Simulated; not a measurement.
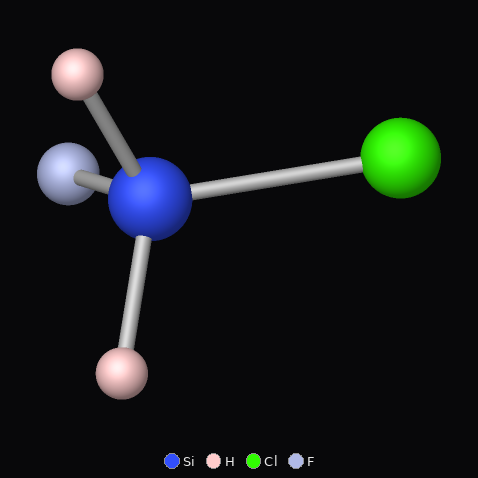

Sticks follow a distance rule. Harmonic vibrations computed with RKS PBE0-D4/def2-TZVP at a stationary point of the same level.

How many imaginary frequencies does it have?

A minimum: no imaginary frequency, and the lowest mode lies at 248 cm⁻¹.

How many vibrational modes are there, and where do they lie?

9 modes: 248, 566, 640, 728, 884, 924, 967, 2273, 2286 cm⁻¹.

The PBE0-D4/def2-TZVP vibrational analysis behind this (5 atoms in its input) took 17 s (wall time) on 4 threads of Arm Neoverse V1. The host was shared with other jobs. The program was a development build.
